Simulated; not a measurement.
# Molecular dynamics of GeHBrCl$_{4}$ (part 1 of 5)

- system: GeHBrCl$_{4}$
- method: RHF/def2-SVP

It belongs to a series of runs on one base structure; here: dynamics from the highest image of the converged band. Figures and captions count atoms from 1; the log counts them from 0 in places.

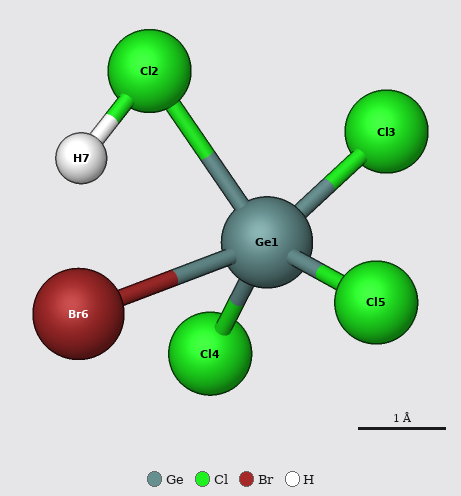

Figure 1. The starting structure (ball-and-stick view, seen at a tilt; atoms are numbered from 1 in the order of the input). Sticks mark near contacts.

**Input**
```yaml
crystal:
  periodic: [false, false, false]
  atoms:
    - { symbol: Ge, position_ang: [-0.272618, 0.000342, -0.07649] }
    - { symbol: Cl, position_ang: [0.048493, -0.001701, 2.335523] }
    - { symbol: Cl, position_ang: [1.880404, 0.001049, -0.296576] }
    - { symbol: Cl, position_ang: [-0.757368, 1.857317, -0.988121] }
    - { symbol: Cl, position_ang: [-0.756973, -1.857729, -0.98591] }
    - { symbol: Br, position_ang: [-2.769001, 0.001473, 1.077071] }
    - { symbol: H, position_ang: [-1.388537, -0.00075, 2.273503] }
basis:
  gaussian: { orbitals: def2-SVP }
hamiltonian:
  xc: hf
md:
  timestep: 0.5
  n_steps: 200
  ensemble: nve
  temperature: 100.0
  initial_velocities: maxwell_boltzmann
  seed: 5936
```

Command:
```bash
dft run input.yaml --threads 4 --pin off --max-ram 5120MiB --backend cpu --events-out ev --progress --plain --runs-dir out
```

**The program's output**
```
Engine: dft, aarch64-unknown-linux-gnu
Functional definition: HF
  exchange = exact_x
  correlation = 0
1398 factors; integrals over basis functions are off by at most 4.0e-4 eV
mean field evaluation 1: about -176471.2403 eV, gradient 3.0e1 eV
mean field evaluation 2: about -176471.2934 eV, gradient 3.0e1 eV
mean field evaluation 4: about -176473.9161 eV, gradient 2.2e0 eV
mean field evaluation 8: about -176473.9378 eV, gradient 2.5e-4 eV
mean field -176473.93777686 eV, -6485.2975949682 hartree, gradient 2.8e-5 eV, S^2 0.000000; 0 other end points of the search recorded, 0 dependent functions left out
the calculation of the forces begins
reference -176473.93777686 eV, -6485.2975949682 hartree; 68, 68 occupied and 73, 73 virtual orbitals, 1398 factors
md step     0: t =     0.00 fs  T =   100.0 K  F+E_penalty+E_count = -176473.93777686 eV  E_kin = 0.064630 eV  conserved = -176473.87314686 eV  (35 SCF iters)
these checks for a lower state are left out or cut short: starts, cluster_reference, orbital_swaps, neighbouring_geometries, increment
1398 factors; integrals over basis functions are off by at most 4.0e-4 eV
mean field evaluation 16: about -176473.9378 eV, gradient 1.8e-5 eV
mean field -176473.93779047 eV, -6485.2975954684 hartree, gradient 2.0e-5 eV, S^2 0.000000; 0 other end points of the search recorded, 0 dependent functions left out
the calculation of the forces begins
reference -176473.93779047 eV, -6485.2975954684 hartree; 68, 68 occupied and 73, 73 virtual orbitals, 1398 factors
md step     1: t =     0.50 fs  T =   100.0 K  F+E_penalty+E_count = -176473.93779047 eV  E_kin = 0.064644 eV  conserved = -176473.87314684 eV  (30 SCF iters)
[... from here on the SCF iterations and repeated set-up lines of each step are left out, up to the last step ...]
md step     2: t =     1.00 fs  T =   100.0 K  F+E_penalty+E_count = -176473.93778492 eV  E_kin = 0.064639 eV  conserved = -176473.87314632 eV  (30 SCF iters)
md step     3: t =     1.50 fs  T =   100.0 K  F+E_penalty+E_count = -176473.93776521 eV  E_kin = 0.064619 eV  conserved = -176473.87314583 eV  (30 SCF iters)
md step     4: t =     2.00 fs  T =    99.9 K  F+E_penalty+E_count = -176473.93773927 eV  E_kin = 0.064594 eV  conserved = -176473.87314514 eV  (30 SCF iters)
md step     5: t =     2.50 fs  T =    99.9 K  F+E_penalty+E_count = -176473.93771870 eV  E_kin = 0.064574 eV  conserved = -176473.87314424 eV  (30 SCF iters)
md step     6: t =     3.00 fs  T =    99.9 K  F+E_penalty+E_count = -176473.93771821 eV  E_kin = 0.064575 eV  conserved = -176473.87314297 eV  (30 SCF iters)
md step     7: t =     3.50 fs  T =   100.0 K  F+E_penalty+E_count = -176473.93775589 eV  E_kin = 0.064614 eV  conserved = -176473.87314178 eV  (30 SCF iters)
md step     8: t =     4.00 fs  T =   100.1 K  F+E_penalty+E_count = -176473.93785143 eV  E_kin = 0.064711 eV  conserved = -176473.87314050 eV  (30 SCF iters)
md step     9: t =     4.50 fs  T =   100.4 K  F+E_penalty+E_count = -176473.93802622 eV  E_kin = 0.064887 eV  conserved = -176473.87313923 eV  (30 SCF iters)
md step    10: t =     5.00 fs  T =   100.8 K  F+E_penalty+E_count = -176473.93830199 eV  E_kin = 0.065164 eV  conserved = -176473.87313806 eV  (30 SCF iters)
md step    11: t =     5.50 fs  T =   101.4 K  F+E_penalty+E_count = -176473.93869962 eV  E_kin = 0.065562 eV  conserved = -176473.87313717 eV  (30 SCF iters)
md step    12: t =     6.00 fs  T =   102.3 K  F+E_penalty+E_count = -176473.93923719 eV  E_kin = 0.066101 eV  conserved = -176473.87313649 eV  (30 SCF iters)
md step    13: t =     6.50 fs  T =   103.3 K  F+E_penalty+E_count = -176473.93992882 eV  E_kin = 0.066793 eV  conserved = -176473.87313631 eV  (30 SCF iters)
md step    14: t =     7.00 fs  T =   104.7 K  F+E_penalty+E_count = -176473.94078231 eV  E_kin = 0.067646 eV  conserved = -176473.87313671 eV  (30 SCF iters)
md step    15: t =     7.50 fs  T =   106.2 K  F+E_penalty+E_count = -176473.94179776 eV  E_kin = 0.068660 eV  conserved = -176473.87313776 eV  (30 SCF iters)
md step    16: t =     8.00 fs  T =   108.0 K  F+E_penalty+E_count = -176473.94296642 eV  E_kin = 0.069827 eV  conserved = -176473.87313950 eV  (30 SCF iters)
md step    17: t =     8.50 fs  T =   110.1 K  F+E_penalty+E_count = -176473.94427066 eV  E_kin = 0.071129 eV  conserved = -176473.87314183 eV  (30 SCF iters)
md step    18: t =     9.00 fs  T =   112.2 K  F+E_penalty+E_count = -176473.94568538 eV  E_kin = 0.072541 eV  conserved = -176473.87314455 eV  (30 SCF iters)
md step    19: t =     9.50 fs  T =   114.6 K  F+E_penalty+E_count = -176473.94718135 eV  E_kin = 0.074034 eV  conserved = -176473.87314729 eV  (30 SCF iters)
md step    20: t =    10.00 fs  T =   116.9 K  F+E_penalty+E_count = -176473.94873046 eV  E_kin = 0.075581 eV  conserved = -176473.87314941 eV  (30 SCF iters)
md step    21: t =    10.50 fs  T =   119.4 K  F+E_penalty+E_count = -176473.95031348 eV  E_kin = 0.077163 eV  conserved = -176473.87315067 eV  (29 SCF iters)
md step    22: t =    11.00 fs  T =   121.9 K  F+E_penalty+E_count = -176473.95192691 eV  E_kin = 0.078776 eV  conserved = -176473.87315044 eV  (29 SCF iters)
md step    23: t =    11.50 fs  T =   124.5 K  F+E_penalty+E_count = -176473.95359017 eV  E_kin = 0.080442 eV  conserved = -176473.87314846 eV  (36 SCF iters)
md step    24: t =    12.00 fs  T =   127.2 K  F+E_penalty+E_count = -176473.95534866 eV  E_kin = 0.082204 eV  conserved = -176473.87314504 eV  (30 SCF iters)
md step    25: t =    12.50 fs  T =   130.2 K  F+E_penalty+E_count = -176473.95727001 eV  E_kin = 0.084130 eV  conserved = -176473.87314043 eV  (30 SCF iters)
md step    26: t =    13.00 fs  T =   133.5 K  F+E_penalty+E_count = -176473.95943481 eV  E_kin = 0.086299 eV  conserved = -176473.87313591 eV  (30 SCF iters)
md step    27: t =    13.50 fs  T =   137.4 K  F+E_penalty+E_count = -176473.96191869 eV  E_kin = 0.088786 eV  conserved = -176473.87313285 eV  (30 SCF iters)
md step    28: t =    14.00 fs  T =   141.8 K  F+E_penalty+E_count = -176473.96477180 eV  E_kin = 0.091639 eV  conserved = -176473.87313268 eV  (30 SCF iters)
md step    29: t =    14.50 fs  T =   146.8 K  F+E_penalty+E_count = -176473.96799895 eV  E_kin = 0.094863 eV  conserved = -176473.87313573 eV  (29 SCF iters)
md step    30: t =    15.00 fs  T =   152.3 K  F+E_penalty+E_count = -176473.97154974 eV  E_kin = 0.098408 eV  conserved = -176473.87314217 eV  (29 SCF iters)
md step    31: t =    15.50 fs  T =   158.1 K  F+E_penalty+E_count = -176473.97531991 eV  E_kin = 0.102169 eV  conserved = -176473.87315140 eV  (30 SCF iters)
md step    32: t =    16.00 fs  T =   164.0 K  F+E_penalty+E_count = -176473.97916700 eV  E_kin = 0.106006 eV  conserved = -176473.87316144 eV  (30 SCF iters)
md step    33: t =    16.50 fs  T =   169.8 K  F+E_penalty+E_count = -176473.98293897 eV  E_kin = 0.109769 eV  conserved = -176473.87316994 eV  (30 SCF iters)
md step    34: t =    17.00 fs  T =   175.4 K  F+E_penalty+E_count = -176473.98650783 eV  E_kin = 0.113333 eV  conserved = -176473.87317513 eV  (30 SCF iters)
md step    35: t =    17.50 fs  T =   180.4 K  F+E_penalty+E_count = -176473.98979909 eV  E_kin = 0.116623 eV  conserved = -176473.87317577 eV  (30 SCF iters)
md step    36: t =    18.00 fs  T =   185.1 K  F+E_penalty+E_count = -176473.99281096 eV  E_kin = 0.119639 eV  conserved = -176473.87317151 eV  (28 SCF iters)
md step    37: t =    18.50 fs  T =   189.5 K  F+E_penalty+E_count = -176473.99561810 eV  E_kin = 0.122455 eV  conserved = -176473.87316329 eV  (28 SCF iters)
md step    38: t =    19.00 fs  T =   193.7 K  F+E_penalty+E_count = -176473.99835798 eV  E_kin = 0.125205 eV  conserved = -176473.87315273 eV  (28 SCF iters)
md step    39: t =    19.50 fs  T =   198.1 K  F+E_penalty+E_count = -176474.00120372 eV  E_kin = 0.128062 eV  conserved = -176473.87314214 eV  (28 SCF iters)
md step    40: t =    20.00 fs  T =   203.0 K  F+E_penalty+E_count = -176474.00432794 eV  E_kin = 0.131194 eV  conserved = -176473.87313417 eV  (29 SCF iters)
md step    41: t =    20.50 fs  T =   208.5 K  F+E_penalty+E_count = -176474.00786381 eV  E_kin = 0.134733 eV  conserved = -176473.87313037 eV  (30 SCF iters)
md step    42: t =    21.00 fs  T =   214.7 K  F+E_penalty+E_count = -176474.01187429 eV  E_kin = 0.138742 eV  conserved = -176473.87313220 eV  (30 SCF iters)
md step    43: t =    21.50 fs  T =   221.6 K  F+E_penalty+E_count = -176474.01633218 eV  E_kin = 0.143192 eV  conserved = -176473.87313975 eV  (30 SCF iters)
md step    44: t =    22.00 fs  T =   228.9 K  F+E_penalty+E_count = -176474.02112026 eV  E_kin = 0.147969 eV  conserved = -176473.87315163 eV  (30 SCF iters)
md step    45: t =    22.50 fs  T =   236.6 K  F+E_penalty+E_count = -176474.02605350 eV  E_kin = 0.152888 eV  conserved = -176473.87316517 eV  (30 SCF iters)
md step    46: t =    23.00 fs  T =   244.1 K  F+E_penalty+E_count = -176474.03092214 eV  E_kin = 0.157745 eV  conserved = -176473.87317681 eV  (30 SCF iters)
md step    47: t =    23.50 fs  T =   251.2 K  F+E_penalty+E_count = -176474.03554812 eV  E_kin = 0.162365 eV  conserved = -176473.87318279 eV  (29 SCF iters)
md step    48: t =    24.00 fs  T =   257.9 K  F+E_penalty+E_count = -176474.03984206 eV  E_kin = 0.166661 eV  conserved = -176473.87318060 eV  (36 SCF iters)
md step    49: t =    24.50 fs  T =   264.1 K  F+E_penalty+E_count = -176474.04384185 eV  E_kin = 0.170672 eV  conserved = -176473.87316989 eV  (29 SCF iters)
md step    50: t =    25.00 fs  T =   270.1 K  F+E_penalty+E_count = -176474.04771679 eV  E_kin = 0.174564 eV  conserved = -176473.87315314 eV  (28 SCF iters)
md step    51: t =    25.50 fs  T =   276.3 K  F+E_penalty+E_count = -176474.05172823 eV  E_kin = 0.178593 eV  conserved = -176473.87313521 eV  (28 SCF iters)
md step    52: t =    26.00 fs  T =   283.2 K  F+E_penalty+E_count = -176474.05615390 eV  E_kin = 0.183032 eV  conserved = -176473.87312196 eV  (29 SCF iters)
md step    53: t =    26.50 fs  T =   291.0 K  F+E_penalty+E_count = -176474.06119875 eV  E_kin = 0.188081 eV  conserved = -176473.87311793 eV  (29 SCF iters)
md step    54: t =    27.00 fs  T =   299.9 K  F+E_penalty+E_count = -176474.06692548 eV  E_kin = 0.193801 eV  conserved = -176473.87312455 eV  (30 SCF iters)
md step    55: t =    27.50 fs  T =   309.6 K  F+E_penalty+E_count = -176474.07323307 eV  E_kin = 0.200094 eV  conserved = -176473.87313946 eV  (30 SCF iters)
md step    56: t =    28.00 fs  T =   319.9 K  F+E_penalty+E_count = -176474.07989317 eV  E_kin = 0.206736 eV  conserved = -176473.87315732 eV  (30 SCF iters)
md step    57: t =    28.50 fs  T =   330.3 K  F+E_penalty+E_count = -176474.08663178 eV  E_kin = 0.213460 eV  conserved = -176473.87317208 eV  (29 SCF iters)
md step    58: t =    29.00 fs  T =   340.5 K  F+E_penalty+E_count = -176474.09322381 eV  E_kin = 0.220045 eV  conserved = -176473.87317888 eV  (29 SCF iters)
md step    59: t =    29.50 fs  T =   350.3 K  F+E_penalty+E_count = -176474.09956807 eV  E_kin = 0.226392 eV  conserved = -176473.87317576 eV  (30 SCF iters)
md step    60: t =    30.00 fs  T =   359.8 K  F+E_penalty+E_count = -176474.10571793 eV  E_kin = 0.232554 eV  conserved = -176473.87316395 eV  (30 SCF iters)
md step    61: t =    30.50 fs  T =   369.4 K  F+E_penalty+E_count = -176474.11186222 eV  E_kin = 0.238715 eV  conserved = -176473.87314725 eV  (30 SCF iters)
md step    62: t =    31.00 fs  T =   379.3 K  F+E_penalty+E_count = -176474.11826640 eV  E_kin = 0.245136 eV  conserved = -176473.87313063 eV  (30 SCF iters)
md step    63: t =    31.50 fs  T =   390.0 K  F+E_penalty+E_count = -176474.12519426 eV  E_kin = 0.252075 eV  conserved = -176473.87311888 eV  (30 SCF iters)
md step    64: t =    32.00 fs  T =   401.9 K  F+E_penalty+E_count = -176474.13283224 eV  E_kin = 0.259717 eV  conserved = -176473.87311533 eV  (30 SCF iters)
md step    65: t =    32.50 fs  T =   414.8 K  F+E_penalty+E_count = -176474.14123586 eV  E_kin = 0.268114 eV  conserved = -176473.87312136 eV  (29 SCF iters)
md step    66: t =    33.00 fs  T =   428.9 K  F+E_penalty+E_count = -176474.15031019 eV  E_kin = 0.277175 eV  conserved = -176473.87313561 eV  (30 SCF iters)
md step    67: t =    33.50 fs  T =   443.6 K  F+E_penalty+E_count = -176474.15983083 eV  E_kin = 0.286676 eV  conserved = -176473.87315435 eV  (29 SCF iters)
md step    68: t =    34.00 fs  T =   458.5 K  F+E_penalty+E_count = -176474.16950209 eV  E_kin = 0.296329 eV  conserved = -176473.87317268 eV  (29 SCF iters)
md step    69: t =    34.50 fs  T =   473.2 K  F+E_penalty+E_count = -176474.17903834 eV  E_kin = 0.305853 eV  conserved = -176473.87318501 eV  (29 SCF iters)
md step    70: t =    35.00 fs  T =   487.5 K  F+E_penalty+E_count = -176474.18825081 eV  E_kin = 0.315064 eV  conserved = -176473.87318723 eV  (29 SCF iters)
md step    71: t =    35.50 fs  T =   501.2 K  F+E_penalty+E_count = -176474.19711113 eV  E_kin = 0.323933 eV  conserved = -176473.87317800 eV  (29 SCF iters)
md step    72: t =    36.00 fs  T =   514.6 K  F+E_penalty+E_count = -176474.20576865 eV  E_kin = 0.332609 eV  conserved = -176473.87316002 eV  (29 SCF iters)
md step    73: t =    36.50 fs  T =   528.2 K  F+E_penalty+E_count = -176474.21450692 eV  E_kin = 0.341367 eV  conserved = -176473.87313943 eV  (36 SCF iters)
md step    74: t =    37.00 fs  T =   542.4 K  F+E_penalty+E_count = -176474.22364796 eV  E_kin = 0.350524 eV  conserved = -176473.87312388 eV  (30 SCF iters)
md step    75: t =    37.50 fs  T =   557.5 K  F+E_penalty+E_count = -176474.23343461 eV  E_kin = 0.360315 eV  conserved = -176473.87311939 eV  (30 SCF iters)
md step    76: t =    38.00 fs  T =   573.7 K  F+E_penalty+E_count = -176474.24393633 eV  E_kin = 0.370808 eV  conserved = -176473.87312803 eV  (30 SCF iters)
md step    77: t =    38.50 fs  T =   590.9 K  F+E_penalty+E_count = -176474.25501718 eV  E_kin = 0.381870 eV  conserved = -176473.87314739 eV  (30 SCF iters)
md step    78: t =    39.00 fs  T =   608.4 K  F+E_penalty+E_count = -176474.26637817 eV  E_kin = 0.393208 eV  conserved = -176473.87317024 eV  (30 SCF iters)
md step    79: t =    39.50 fs  T =   625.8 K  F+E_penalty+E_count = -176474.27766142 eV  E_kin = 0.404472 eV  conserved = -176473.87318915 eV  (30 SCF iters)
md step    80: t =    40.00 fs  T =   642.7 K  F+E_penalty+E_count = -176474.28856845 eV  E_kin = 0.415370 eV  conserved = -176473.87319829 eV  (30 SCF iters)
md step    81: t =    40.50 fs  T =   658.8 K  F+E_penalty+E_count = -176474.29895243 eV  E_kin = 0.425757 eV  conserved = -176473.87319549 eV  (30 SCF iters)
md step    82: t =    41.00 fs  T =   674.1 K  F+E_penalty+E_count = -176474.30885384 eV  E_kin = 0.435671 eV  conserved = -176473.87318259 eV  (30 SCF iters)
md step    83: t =    41.50 fs  T =   689.0 K  F+E_penalty+E_count = -176474.31847391 eV  E_kin = 0.445310 eV  conserved = -176473.87316423 eV  (30 SCF iters)
md step    84: t =    42.00 fs  T =   703.9 K  F+E_penalty+E_count = -176474.32810155 eV  E_kin = 0.454955 eV  conserved = -176473.87314615 eV  (30 SCF iters)
md step    85: t =    42.50 fs  T =   719.3 K  F+E_penalty+E_count = -176474.33802050 eV  E_kin = 0.464886 eV  conserved = -176473.87313404 eV  (30 SCF iters)
md step    86: t =    43.00 fs  T =   735.4 K  F+E_penalty+E_count = -176474.34842220 eV  E_kin = 0.475291 eV  conserved = -176473.87313134 eV  (30 SCF iters)
md step    87: t =    43.50 fs  T =   752.3 K  F+E_penalty+E_count = -176474.35934949 eV  E_kin = 0.486210 eV  conserved = -176473.87313937 eV  (30 SCF iters)
md step    88: t =    44.00 fs  T =   769.8 K  F+E_penalty+E_count = -176474.37068036 eV  E_kin = 0.497525 eV  conserved = -176473.87315562 eV  (30 SCF iters)
md step    89: t =    44.50 fs  T =   787.5 K  F+E_penalty+E_count = -176474.38216081 eV  E_kin = 0.508985 eV  conserved = -176473.87317581 eV  (30 SCF iters)
md step    90: t =    45.00 fs  T =   805.0 K  F+E_penalty+E_count = -176474.39347489 eV  E_kin = 0.520281 eV  conserved = -176473.87319411 eV  (30 SCF iters)
md step    91: t =    45.50 fs  T =   821.8 K  F+E_penalty+E_count = -176474.40433840 eV  E_kin = 0.531134 eV  conserved = -176473.87320444 eV  (29 SCF iters)
md step    92: t =    46.00 fs  T =   837.7 K  F+E_penalty+E_count = -176474.41459155 eV  E_kin = 0.541388 eV  conserved = -176473.87320327 eV  (29 SCF iters)
md step    93: t =    46.50 fs  T =   852.7 K  F+E_penalty+E_count = -176474.42425783 eV  E_kin = 0.551068 eV  conserved = -176473.87319008 eV  (29 SCF iters)
md step    94: t =    47.00 fs  T =   867.1 K  F+E_penalty+E_count = -176474.43354817 eV  E_kin = 0.560379 eV  conserved = -176473.87316896 eV  (30 SCF iters)
md step    95: t =    47.50 fs  T =   881.4 K  F+E_penalty+E_count = -176474.44279724 eV  E_kin = 0.569650 eV  conserved = -176473.87314696 eV  (30 SCF iters)
md step    96: t =    48.00 fs  T =   896.2 K  F+E_penalty+E_count = -176474.45235056 eV  E_kin = 0.579218 eV  conserved = -176473.87313214 eV  (30 SCF iters)
md step    97: t =    48.50 fs  T =   911.8 K  F+E_penalty+E_count = -176474.46243984 eV  E_kin = 0.589310 eV  conserved = -176473.87313014 eV  (30 SCF iters)
md step    98: t =    49.00 fs  T =   928.3 K  F+E_penalty+E_count = -176474.47309689 eV  E_kin = 0.599955 eV  conserved = -176473.87314175 eV  (36 SCF iters)
md step    99: t =    49.50 fs  T =   945.4 K  F+E_penalty+E_count = -176474.48414221 eV  E_kin = 0.610980 eV  conserved = -176473.87316227 eV  (30 SCF iters)
md step   100: t =    50.00 fs  T =   962.5 K  F+E_penalty+E_count = -176474.49525478 eV  E_kin = 0.622071 eV  conserved = -176473.87318421 eV  (29 SCF iters)
md step   101: t =    50.50 fs  T =   979.3 K  F+E_penalty+E_count = -176474.50609096 eV  E_kin = 0.632891 eV  conserved = -176473.87319959 eV  (29 SCF iters)
md step   102: t =    51.00 fs  T =   995.2 K  F+E_penalty+E_count = -176474.51640723 eV  E_kin = 0.643204 eV  conserved = -176473.87320347 eV  (29 SCF iters)
md step   103: t =    51.50 fs  T =  1010.3 K  F+E_penalty+E_count = -176474.52613935 eV  E_kin = 0.652944 eV  conserved = -176473.87319502 eV  (29 SCF iters)
md step   104: t =    52.00 fs  T =  1024.7 K  F+E_penalty+E_count = -176474.53541588 eV  E_kin = 0.662239 eV  conserved = -176473.87317723 eV  (29 SCF iters)
md step   105: t =    52.50 fs  T =  1038.8 K  F+E_penalty+E_count = -176474.54451011 eV  E_kin = 0.671354 eV  conserved = -176473.87315656 eV  (29 SCF iters)
md step   106: t =    53.00 fs  T =  1053.1 K  F+E_penalty+E_count = -176474.55374774 eV  E_kin = 0.680609 eV  conserved = -176473.87313879 eV  (29 SCF iters)
md step   107: t =    53.50 fs  T =  1068.0 K  F+E_penalty+E_count = -176474.56340859 eV  E_kin = 0.690279 eV  conserved = -176473.87312926 eV  (30 SCF iters)
md step   108: t =    54.00 fs  T =  1083.9 K  F+E_penalty+E_count = -176474.57364371 eV  E_kin = 0.700513 eV  conserved = -176473.87313065 eV  (30 SCF iters)
md step   109: t =    54.50 fs  T =  1100.6 K  F+E_penalty+E_count = -176474.58443238 eV  E_kin = 0.711290 eV  conserved = -176473.87314262 eV  (29 SCF iters)
md step   110: t =    55.00 fs  T =  1117.8 K  F+E_penalty+E_count = -176474.59558766 eV  E_kin = 0.722426 eV  conserved = -176473.87316133 eV  (29 SCF iters)
md step   111: t =    55.50 fs  T =  1135.1 K  F+E_penalty+E_count = -176474.60681236 eV  E_kin = 0.733630 eV  conserved = -176473.87318186 eV  (29 SCF iters)
md step   112: t =    56.00 fs  T =  1152.1 K  F+E_penalty+E_count = -176474.61778715 eV  E_kin = 0.744590 eV  conserved = -176473.87319757 eV  (29 SCF iters)
```

Timing: the run behind this (7 atoms in its input) took 5.8 min (wall time) on 4 threads of Arm Neoverse V2, with a peak memory of 0.46 GiB. The host was shared, and the program was a development build.
